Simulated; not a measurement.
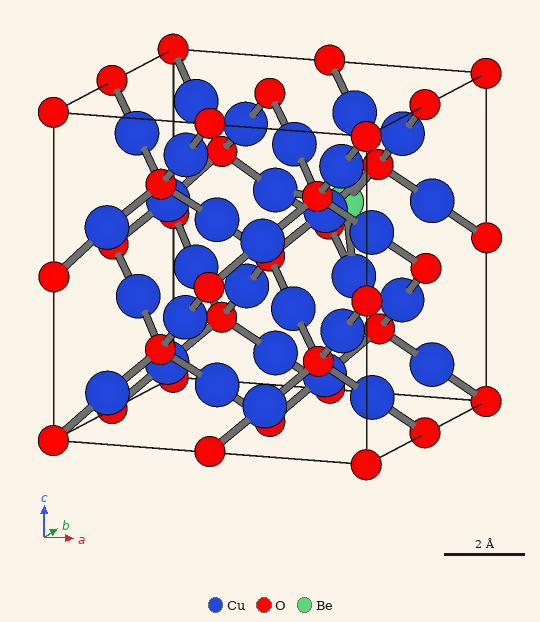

**Figure 1.** The input geometry (ball-and-stick view of the cell of the calculation, seen slightly off an axis).

# Geometry relaxation, with input and output: Cu$_{32}$BeO$_{16}$ (charge +2) (part 1 of 2)

System: Cu$_{32}$BeO$_{16}$ (defect cell, 49 atoms in the cell, total charge +2).
Method: DFT, PBEsol, PAW, plane waves.

### Input file
```yaml
crystal:
  lattice:
    - [8.444739, 0.000000, 0.000000]
    - [0.000000, 8.444739, 0.000000]
    - [0.000000, 0.000000, 8.444739]
  atoms:
    - { symbol: Cu, position: [0.123430, 0.127085, 0.128700] }
    - { symbol: Cu, position: [0.124233, 0.120526, 0.634436] }
    - { symbol: Cu, position: [0.123311, 0.624106, 0.125973] }
    - { symbol: Cu, position: [0.126284, 0.624810, 0.621633] }
    - { symbol: Cu, position: [0.625987, 0.127653, 0.125607] }
    - { symbol: Cu, position: [0.621637, 0.121206, 0.629954] }
    - { symbol: Cu, position: [0.627114, 0.624899, 0.125142] }
    - { symbol: Cu, position: [0.629317, 0.626953, 0.625371] }
    - { symbol: Cu, position: [0.378257, 0.376431, 0.124185] }
    - { symbol: Cu, position: [0.378447, 0.374952, 0.627725] }
    - { symbol: Cu, position: [0.374581, 0.873821, 0.125425] }
    - { symbol: Cu, position: [0.374733, 0.871060, 0.622553] }
    - { symbol: Cu, position: [0.874602, 0.375482, 0.122902] }
    - { symbol: Cu, position: [0.871112, 0.380734, 0.624298] }
    - { symbol: Cu, position: [0.873802, 0.875532, 0.126609] }
    - { symbol: Cu, position: [0.874216, 0.876398, 0.625599] }
    - { symbol: Cu, position: [0.374393, 0.121290, 0.378848] }
    - { symbol: Cu, position: [0.373856, 0.128033, 0.872587] }
    - { symbol: Cu, position: [0.376961, 0.628139, 0.377190] }
    - { symbol: Cu, position: [0.373914, 0.625430, 0.870870] }
    - { symbol: Cu, position: [0.876495, 0.123565, 0.374104] }
    - { symbol: Cu, position: [0.872414, 0.124602, 0.875336] }
    - { symbol: Cu, position: [0.874592, 0.623544, 0.372047] }
    - { symbol: Cu, position: [0.875168, 0.625969, 0.878587] }
    - { symbol: Cu, position: [0.126061, 0.376803, 0.375958] }
    - { symbol: Cu, position: [0.123688, 0.372287, 0.873228] }
    - { symbol: Cu, position: [0.120252, 0.874408, 0.368938] }
    - { symbol: Cu, position: [0.121610, 0.871996, 0.874146] }
    - { symbol: Cu, position: [0.623233, 0.373076, 0.375319] }
    - { symbol: Cu, position: [0.626627, 0.372985, 0.876531] }
    - { symbol: Cu, position: [0.623588, 0.877063, 0.377435] }
    - { symbol: Cu, position: [0.625509, 0.878613, 0.875392] }
    - { symbol: O, position: [0.999331, 0.999242, 0.999430] }
    - { symbol: O, position: [0.001825, 0.997432, 0.498844] }
    - { symbol: O, position: [0.995755, 0.498033, 0.000510] }
    - { symbol: O, position: [0.999028, 0.499154, 0.501412] }
    - { symbol: O, position: [0.499320, 0.999600, 0.002796] }
    - { symbol: O, position: [0.495733, 0.002527, 0.502229] }
    - { symbol: O, position: [0.499368, 0.500152, 0.997889] }
    - { symbol: O, position: [0.498123, 0.501417, 0.501614] }
    - { symbol: O, position: [0.245179, 0.250792, 0.246383] }
    - { symbol: O, position: [0.247028, 0.250275, 0.750334] }
    - { symbol: O, position: [0.250159, 0.748688, 0.249237] }
    - { symbol: O, position: [0.250760, 0.748532, 0.754453] }
    - { symbol: O, position: [0.751675, 0.246207, 0.248755] }
    - { symbol: O, position: [0.747051, 0.249859, 0.750133] }
    - { symbol: O, position: [0.752883, 0.753546, 0.250182] }
    - { symbol: O, position: [0.749384, 0.751070, 0.750707] }
    - { symbol: Be, position: [0.605063, 0.855072, 0.606228] }
  symmetry: { detect: false }
kpoints:
  mp_grid: { grid: [1, 1, 1], shift: [0.25, 0.25, 0.25] }
hamiltonian:
  xc: pbesol
total_charge: 2
scf:
  occupations: { method: fermi_dirac, width: 0.01 }
relax:
  f_tol: 0.03
  max_steps: 80
  escape_saddle: false
  adjacent_minimum: "off"
output:
  forces: true
  eigenvalues: true
  populations: true
  charged_corrections: { epsilon: 7.5 }
```

Launch command:
```bash
dft run in.yaml --threads 8 --pin off --max-ram 15200MiB --runs-dir r --events-out ev --progress --plain
```

### Log
```
Pseudopotentials: kind: paw
Functional definition: PBEsol
  exchange = pbesol_x
  correlation = pbesol_c
Crystal: 49 atoms, lattice volume = 602.225 Å³
Basis set: ecut = 420 eV, 11753 PW (Γ), exchange–correlation on 120×120×120 points (8 copies of the dense FFT grid, shifted against one another)
Bands: 423, of which v1, the nominal top of the filled ones, is band 352 counted from 1 (351 counted from 0)
Symmetry: 1 space group operations
k-points: 1
Non-local potential: Cu, projectors of the file, l = 0: 3, l = 1: 2, l = 2: 3, l = 3: 1
Non-local potential: O, projectors of the file, l = 0: 2, l = 1: 2, l = 2: 1
Non-local potential: Be, projectors of the file, l = 0: 2, l = 1: 2, l = 2: 1
PAW form: soft (Blöchl's): semilocal exchange-correlation on the pseudo side does not see the compensation charge
PAW frozen core: Cu, regenerated for the run's functional, and the local potential with it (the file was generated under x = pbe(κ = 0.804, μ = 0.2195149727645171), c = pbe(β = 0.06672455060314922))
PAW frozen core: O, regenerated for the run's functional, and the local potential with it (the file was generated under x = pbe(κ = 0.804, μ = 0.2195149727645171), c = pbe(β = 0.06672455060314922))
PAW frozen core: Be, regenerated for the run's functional, and the local potential with it (the file was generated under x = pbe(κ = 0.804, μ = 0.2195149727645171), c = pbe(β = 0.06672455060314922))
PAW one-centre angular grid: Cu, 590 points (default); XC on 64 Gauss nodes
PAW one-centre angular grid: O, 110 points (default); XC on 64 Gauss nodes
PAW one-centre angular grid: Be, 110 points (default); XC on 64 Gauss nodes
Initial density: superposition of atomic densities (neutral atoms scaled as one to the charged cell's electrons: chi_scale 0, normalization atom), corrected by the library's trained network
Initial wavefunctions: pseudopotential atomic-orbital guess
Functional: x = pbesol(κ = 0.804, μ = 0.12345679012345678), c = pbesol(β = 0.046)
SCF iter   1: F=—  HF=-219903.961336 eV  |F-HF|=—  |Δ(HF+E_count)|=         —  Δρ=3.54e-2  dr2=5.73e0  ethr=1.77e-3  ⟨swp⟩=7.0  Hψ=1614  notcnv=0
preconditioner: auto → Resta (q_TF=auto, 2.800 Å⁻¹)  ε∞=10.9  [insulator: Δε(μ)=0.963 eV  Ē_g=10.184 eV  σ=0.010 eV  W_gap=1.00  n_scr=250 (ndim 8)  ℏωp=32.0 eV  f_vac=0.018  D(μ)=0.00/eV (n_scr^D=0)  ε∞_Penn≈10.9]
SCF iter   2: F=—  HF=-219903.356989 eV  |F-HF|=—  |Δ(HF+E_count)|=   6.04e-1  Δρ=2.27e-2  dr2=1.46e0  ethr=8.14e-4  ⟨swp⟩=2.0  Hψ=662  notcnv=0  defer=62
SCF iter   3: F=—  HF=-219902.894904 eV  |F-HF|=—  |Δ(HF+E_count)|=   4.62e-1  Δρ=5.05e-3  dr2=2.48e-1  ethr=2.08e-4  ⟨swp⟩=3.0  Hψ=786  notcnv=0  defer=62
SCF iter   4: F=—  HF=-219902.904670 eV  |F-HF|=—  |Δ(HF+E_count)|=   9.77e-3  Δρ=3.75e-3  dr2=4.79e-2  ethr=3.52e-5  ⟨swp⟩=3.0  Hψ=586  notcnv=0  defer=62
SCF iter   5: F=—  HF=-219902.941434 eV  |F-HF|=—  |Δ(HF+E_count)|=   3.68e-2  Δρ=5.03e-3  dr2=9.87e-2  ethr=6.81e-6  ⟨swp⟩=3.0  Hψ=731  notcnv=0  defer=62
SCF iter   6: F=—  HF=-219902.937756 eV  |F-HF|=—  |Δ(HF+E_count)|=   3.68e-3  Δρ=1.65e-3  dr2=1.18e-2  ethr=6.81e-6  ⟨swp⟩=3.0  Hψ=851  notcnv=0  defer=62
SCF iter   7: F=—  HF=-219902.936644 eV  |F-HF|=—  |Δ(HF+E_count)|=   1.11e-3  Δρ=1.27e-3  dr2=6.00e-3  ethr=1.68e-6  ⟨swp⟩=2.0  Hψ=716  notcnv=0  defer=62
SCF iter   8: F=—  HF=-219902.935578 eV  |F-HF|=—  |Δ(HF+E_count)|=   1.07e-3  Δρ=2.67e-4  dr2=6.28e-4  ethr=8.52e-7  ⟨swp⟩=2.0  Hψ=671  notcnv=0  defer=62
SCF iter   9: F=—  HF=-219902.935684 eV  |F-HF|=—  |Δ(HF+E_count)|=   1.06e-4  Δρ=3.79e-4  dr2=5.96e-4  ethr=8.92e-8  ⟨swp⟩=2.0  Hψ=677  notcnv=0  defer=62
SCF iter  10: F=—  HF=-219902.935600 eV  |F-HF|=—  |Δ(HF+E_count)|=   8.37e-5  Δρ=1.44e-4  dr2=9.29e-5  ethr=8.47e-8  ⟨swp⟩=2.0  Hψ=649  notcnv=0  defer=62
SCF iter  11: F=-219902.935584 eV  HF=-219902.935590 eV  |F-HF|=5.95e-6  |Δ(HF+E_count)|=   9.70e-6  Δρ=3.92e-5  dr2=8.97e-6  ethr=3.20e-9  ⟨swp⟩=7.0  Hψ=1825  notcnv=0
SCF 1 converged in 11 iterations: F = -219902.935584 eV  dr2 = 8.97e-6
  greatest PAW one-centre occupation: 1.000 electrons in one spin orbital (limit 2), on the Cu atom at site 16 (counted from 0), in its partial waves of l = 0
relax step   1: F+E_penalty+E_count = -219902.93558420 eV  Δ(F+E_penalty+E_count) = +0.000e0 eV  max|allowed force component| = 2.623e0 eV/Å  Δτ_max = 0.0000 Å  (11 SCF iters, dr2 threshold 2.25e-5 eV, accepted)
Initial density: handed on by an earlier stage of this run
Initial wavefunctions: those handed on with the density
iter 1 solved again at ethr=2.03e-5 eV; its pass at ethr=3.10e-3 eV (dr2=1.43e-1 eV) is discarded
SCF iter   1: F=—  HF=-219903.525818 eV  |F-HF|=—  |Δ(HF+E_count)|=         —  Δρ=5.18e-3  dr2=1.33e-1  ethr=2.03e-5  ⟨swp⟩=2.0  Hψ=1474  notcnv=0  defer=62
preconditioner: auto → Resta (q_TF=auto, 2.800 Å⁻¹)  ε∞=11.2  [insulator: Δε(μ)=0.698 eV  Ē_g=10.013 eV  σ=0.010 eV  W_gap=1.00  n_scr=250 (ndim 8)  ℏωp=32.0 eV  f_vac=0.017  D(μ)=0.00/eV (n_scr^D=0)  ε∞_Penn≈11.2]
SCF iter   2: F=—  HF=-219903.509472 eV  |F-HF|=—  |Δ(HF+E_count)|=   1.63e-2  Δρ=3.34e-3  dr2=5.04e-2  ethr=1.90e-5  ⟨swp⟩=3.0  Hψ=731  notcnv=0  defer=62
SCF iter   3: F=—  HF=-219903.505519 eV  |F-HF|=—  |Δ(HF+E_count)|=   3.95e-3  Δρ=2.90e-3  dr2=3.81e-2  ethr=7.15e-6  ⟨swp⟩=3.0  Hψ=731  notcnv=0  defer=62
SCF iter   4: F=—  HF=-219903.498539 eV  |F-HF|=—  |Δ(HF+E_count)|=   6.98e-3  Δρ=7.17e-4  dr2=2.48e-3  ethr=5.42e-6  ⟨swp⟩=3.0  Hψ=641  notcnv=0  defer=62
SCF iter   5: F=—  HF=-219903.498266 eV  |F-HF|=—  |Δ(HF+E_count)|=   2.74e-4  Δρ=4.27e-4  dr2=8.57e-4  ethr=3.52e-7  ⟨swp⟩=2.0  Hψ=675  notcnv=0  defer=62
SCF iter   6: F=—  HF=-219903.498171 eV  |F-HF|=—  |Δ(HF+E_count)|=   9.48e-5  Δρ=2.21e-4  dr2=2.34e-4  ethr=1.22e-7  ⟨swp⟩=2.0  Hψ=572  notcnv=0  defer=62
relax step   2: F+E_penalty+E_count = -219903.49812431 eV  Δ(F+E_penalty+E_count) = -5.625e-1 eV  max|allowed force component| = 1.855e0 eV/Å  Δτ_max = 0.0473 Å  (8 SCF iters, dr2 threshold 1.00e-4 eV, accepted)
preconditioner: auto → Resta (q_TF=auto, 2.800 Å⁻¹)  ε∞=11.2  [insulator: Δε(μ)=0.807 eV  Ē_g=10.020 eV  σ=0.010 eV  W_gap=1.00  n_scr=250 (ndim 8)  ℏωp=32.0 eV  f_vac=0.016  D(μ)=0.00/eV (n_scr^D=0)  ε∞_Penn≈11.2]
relax step   3: F+E_penalty+E_count = -219904.44961940 eV  Δ(F+E_penalty+E_count) = -9.515e-1 eV  max|allowed force component| = 4.759e-1 eV/Å  Δτ_max = 0.2000 Å  (10 SCF iters, dr2 threshold 1.00e-4 eV, accepted)
preconditioner: auto → Resta (q_TF=auto, 2.800 Å⁻¹)  ε∞=11.2  [insulator: Δε(μ)=0.737 eV  Ē_g=10.005 eV  σ=0.010 eV  W_gap=1.00  n_scr=250 (ndim 8)  ℏωp=32.0 eV  f_vac=0.017  D(μ)=0.00/eV (n_scr^D=0)  ε∞_Penn≈11.2]
relax step   4: F+E_penalty+E_count = -219904.60398231 eV  Δ(F+E_penalty+E_count) = -1.544e-1 eV  max|allowed force component| = 2.785e-1 eV/Å  Δτ_max = 0.1007 Å  (11 SCF iters, dr2 threshold 1.49e-5 eV, accepted)
preconditioner: auto → Resta (q_TF=auto, 2.800 Å⁻¹)  ε∞=11.3  [insulator: Δε(μ)=0.714 eV  Ē_g=9.997 eV  σ=0.010 eV  W_gap=1.00  n_scr=250 (ndim 8)  ℏωp=32.0 eV  f_vac=0.017  D(μ)=0.00/eV (n_scr^D=0)  ε∞_Penn≈11.3]
  greatest PAW one-centre occupation: 1.000 electrons in one spin orbital (limit 2), on the Cu atom at site 23 (counted from 0), in its partial waves of l = 0
relax step   5: F+E_penalty+E_count = -219904.60421920 eV  Δ(F+E_penalty+E_count) = -2.369e-4 eV  max|allowed force component| = 5.011e-1 eV/Å  Δτ_max = 0.1093 Å  (11 SCF iters, dr2 threshold 5.11e-6 eV, accepted)
SCF iter   1: F=—  HF=-219904.650425 eV  |F-HF|=—  |Δ(HF+E_count)|=         —  Δρ=3.88e-3  dr2=3.25e-2  ethr=6.52e-5  ⟨swp⟩=4.0  Hψ=948  notcnv=0  defer=62
preconditioner: auto → Resta (q_TF=auto, 2.800 Å⁻¹)  ε∞=11.3  [insulator: Δε(μ)=0.692 eV  Ē_g=9.993 eV  σ=0.010 eV  W_gap=1.00  n_scr=250 (ndim 8)  ℏωp=32.0 eV  f_vac=0.017  D(μ)=0.00/eV (n_scr^D=0)  ε∞_Penn≈11.3]
SCF iter   2: F=—  HF=-219904.648910 eV  |F-HF|=—  |Δ(HF+E_count)|=   1.51e-3  Δρ=2.39e-3  dr2=1.44e-2  ethr=4.61e-6  ⟨swp⟩=2.0  Hψ=804  notcnv=0  defer=62
SCF iter   3: F=—  HF=-219904.648890 eV  |F-HF|=—  |Δ(HF+E_count)|=   2.00e-5  Δρ=2.16e-3  dr2=1.75e-2  ethr=2.04e-6  ⟨swp⟩=2.0  Hψ=719  notcnv=0  defer=62
SCF iter   4: F=—  HF=-219904.646438 eV  |F-HF|=—  |Δ(HF+E_count)|=   2.45e-3  Δρ=3.56e-4  dr2=6.23e-4  ethr=2.04e-6  ⟨swp⟩=2.0  Hψ=678  notcnv=0  defer=62
SCF iter   5: F=—  HF=-219904.646402 eV  |F-HF|=—  |Δ(HF+E_count)|=   3.61e-5  Δρ=2.58e-4  dr2=3.09e-4  ethr=8.85e-8  ⟨swp⟩=2.0  Hψ=569  notcnv=0  defer=62
SCF iter   6: F=—  HF=-219904.646361 eV  |F-HF|=—  |Δ(HF+E_count)|=   4.13e-5  Δρ=1.14e-4  dr2=7.03e-5  ethr=1.22e-8  ⟨swp⟩=9.0  Hψ=1686  notcnv=0
SCF iter   7: F=-219904.646328 eV  HF=-219904.646351 eV  |F-HF|=2.32e-5  |Δ(HF+E_count)|=   9.56e-6  Δρ=7.17e-5  dr2=2.16e-5  ethr=9.99e-9  ⟨swp⟩=4.0  Hψ=1331  notcnv=0
SCF 6 converged in 7 iterations: F = -219904.646328 eV  dr2 = 2.16e-5
relax step   6: F+E_penalty+E_count = -219904.64632797 eV  Δ(F+E_penalty+E_count) = -4.211e-2 eV  max|allowed force component| = 2.537e-2 eV/Å  Δτ_max = 0.0438 Å  (7 SCF iters, dr2 threshold 8.60e-5 eV, accepted)
iter 1 solved again at ethr=3.08e-9 eV; its pass at ethr=3.10e-3 eV (dr2=2.17e-5 eV) is discarded
SCF iter   1: F=—  HF=-219904.646662 eV  |F-HF|=—  |Δ(HF+E_count)|=         —  Δρ=7.18e-5  dr2=2.16e-5  ethr=3.08e-9  ⟨swp⟩=1.0  Hψ=982  notcnv=0
preconditioner: auto → Resta (q_TF=auto, 2.800 Å⁻¹)  ε∞=11.3  [insulator: Δε(μ)=0.695 eV  Ē_g=9.986 eV  σ=0.010 eV  W_gap=1.00  n_scr=250 (ndim 8)  ℏωp=32.0 eV  f_vac=0.017  D(μ)=0.00/eV (n_scr^D=0)  ε∞_Penn≈11.3]
SCF iter   2: F=—  HF=-219904.646353 eV  |F-HF|=—  |Δ(HF+E_count)|=   3.09e-4  Δρ=8.12e-5  dr2=2.55e-5  ethr=3.07e-9  ⟨swp⟩=2.0  Hψ=712  notcnv=0
SCF iter   3: F=—  HF=-219904.646348 eV  |F-HF|=—  |Δ(HF+E_count)|=   4.47e-6  Δρ=2.00e-5  dr2=2.92e-6  ethr=3.07e-9  ⟨swp⟩=2.0  Hψ=709  notcnv=0
SCF iter   4: F=—  HF=-219904.646349 eV  |F-HF|=—  |Δ(HF+E_count)|=   1.14e-6  Δρ=3.98e-5  dr2=6.10e-6  ethr=4.15e-10  ⟨swp⟩=2.0  Hψ=710  notcnv=0  recentre
SCF iter   5: F=—  HF=-219904.646348 eV  |F-HF|=—  |Δ(HF+E_count)|=   1.19e-6  Δρ=6.33e-6  dr2=2.30e-7  ethr=4.15e-10  ⟨swp⟩=2.0  Hψ=711  notcnv=0
SCF iter   6: F=—  HF=-219904.646348 eV  |F-HF|=—  |Δ(HF+E_count)|=   2.55e-8  Δρ=1.00e-5  dr2=3.51e-7  ethr=1.42e-11  ⟨swp⟩=4.0  Hψ=1317  notcnv=0
SCF iter   7: F=-219904.646348 eV  HF=-219904.646348 eV  |F-HF|=8.44e-10  |Δ(HF+E_count)|=   4.50e-8  Δρ=1.67e-6  dr2=1.74e-8  ethr=1.42e-11  ⟨swp⟩=2.0  Hψ=1401  notcnv=0
SCF 7 converged in 7 iterations: F = -219904.646348 eV  dr2 = 1.74e-8
relax step   7: F+E_penalty+E_count = -219904.64634802 eV  Δ(F+E_penalty+E_count) = -2.005e-5 eV  max|allowed force component| = 2.587e-2 eV/Å  Δτ_max = 0.0000 Å  (7 SCF iters, accepted)
```

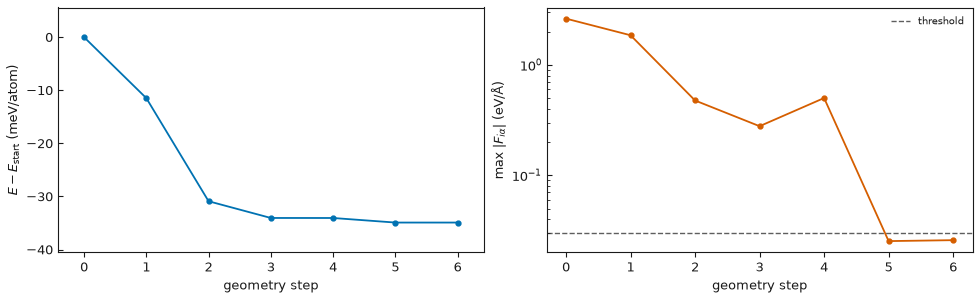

**Figure 2.** Progress of the relaxation, step by step (the first geometry is step 0 here and step 1 in the log).

Run time: a run of the PBEsol relaxation behind this (49 atoms in its input) needed 4.7 s of wall time on one NVIDIA GB200 GPU, with 8 threads of Arm Neoverse V2. The host was shared with other jobs. The program was a development build.
